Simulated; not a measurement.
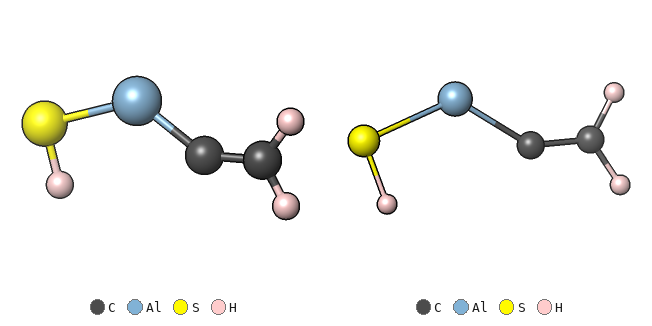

The same structure drawn twice, from different directions.

Computed geometry: PBE0-D4/def2-TZVP optimisation. No frequency run is at hand to confirm it as a minimum.

What does the picture show?

Formula C2H3AlS. This geometry has Cs symmetry. All atoms lie on one plane. Coordination: 1 C trigonal planar; 1 C bent; 1 Al bent; 1 S bent.

More results for the same structure follow; atom numbers are the same in all pictures, views and colours differ.

**Dipole moment**

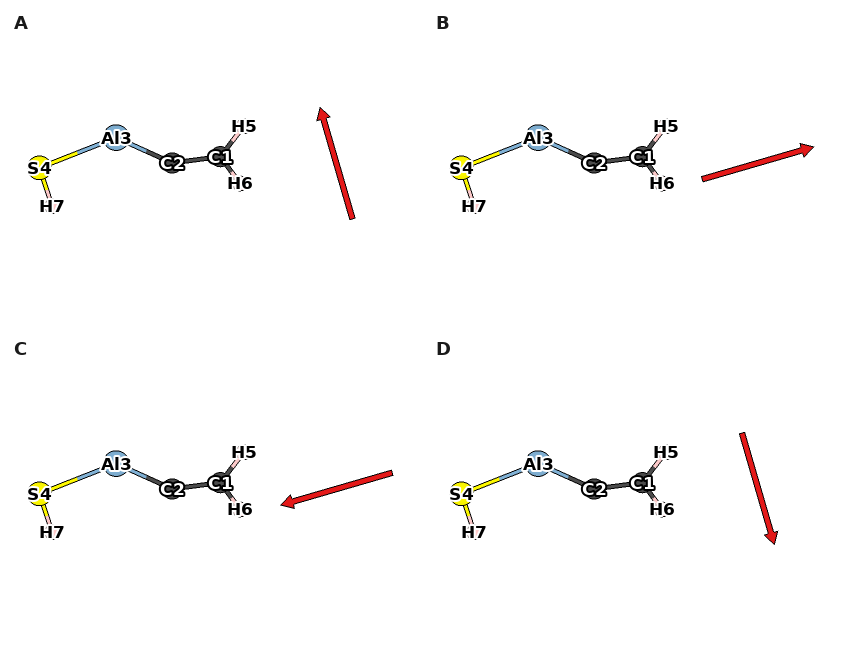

The same molecule four times, each with an arrow. No frequency run is at hand to confirm it as a minimum. Level of theory: RKS PBE0-D4/def2-TZVP.

Which arrow points along the dipole moment, from the negative to the positive end?

Answer. B. The dipole moment is 0.98 D; it points from the side of S4, H7 to the side of H5 (the outermost atoms at the two ends).

**Electronic properties**

No frequency run is at hand to confirm it as a minimum. Method: RKS PBE0-D4/def2-TZVPP.

What does the calculation give?

- HOMO energy (Kohn–Sham orbital): −5.73 eV
- LUMO energy (Kohn–Sham orbital): −2.50 eV
- HOMO–LUMO gap: 3.22 eV
- dispersion correction: −12.7 kJ/mol

**Charges**

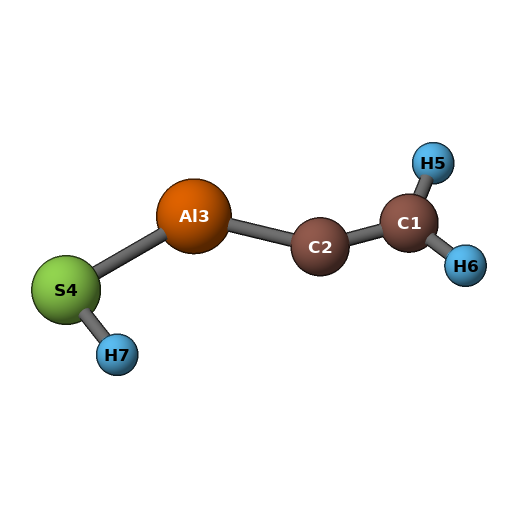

The questions are on Mulliken charges. No frequency run is at hand to confirm it as a minimum. Level of theory: RKS PBE0-D4/def2-TZVP.

List the Mulliken charges.

| atom | value (e) |
| --- | --- |
| C1 | −0.25 |
| C2 | −0.23 |
| Al3 | 0.30 |
| S4 | −0.32 |
| H5 | 0.16 |
| H6 | 0.15 |
| H7 | 0.19 |

Mulliken values depend strongly on the basis set and can even reverse the polarity of a bond.

Wall-clock times with 7 atoms in the input: PBE0-D4/def2-TZVPP, 3 s; PBE0-D4/def2-TZVP, 35 s. They ran on 2 threads of Arm Neoverse V1. Launch command: `dft run in.yaml --threads 2 --pin off --events-out ev --progress --plain --max-ram 4352MiB`. This isn't a like-for-like benchmark. The hosts were shared, so the times are rough. The program was a development build.
